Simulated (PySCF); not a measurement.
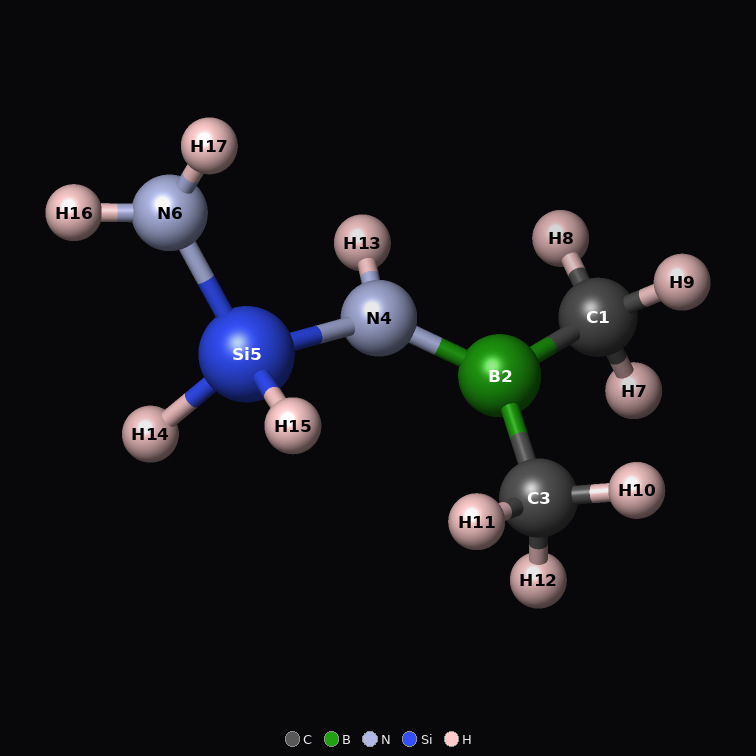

The computed structure is the end point of a PBE0-D3(BJ)/def2-SVP optimisation. No frequency run is at hand to confirm it as a minimum. Properties computed with B3LYP/pcJ-1 indirect spin-spin coupling, non-relativistic, gas phase (PySCF 2.14.0). Isotopes: 11B, 13C, 1H, 15N, 29Si.

Give the spin–spin coupling constants of these pairs, with the number of bonds between them: N4/Si5, Si5/N6, Si5/H15, B2/H9, B2/H11, C3/N4, Si5/H16, B2/N6, C3/Si5, N4/H7, N4/H16.

```
    pair  bonds apart  J (Hz)
 N4, Si5            1    16.9
 Si5, N6            1    17.7
Si5, H15            1  −237.6
  B2, H9            2    −5.1
 B2, H11            2    −4.9
  C3, N4            2    −3.3
Si5, H16            2    −6.1
  B2, N6            3    −1.4
 C3, Si5            3    −4.8
  N4, H7            3    −2.4
 N4, H16            3    −2.3
```

Cost: the B3LYP/pcJ-1 indirect spin-spin coupling run behind this (17 atoms in its input) needed 2.2 min of wall time on one thread (processor not recorded).
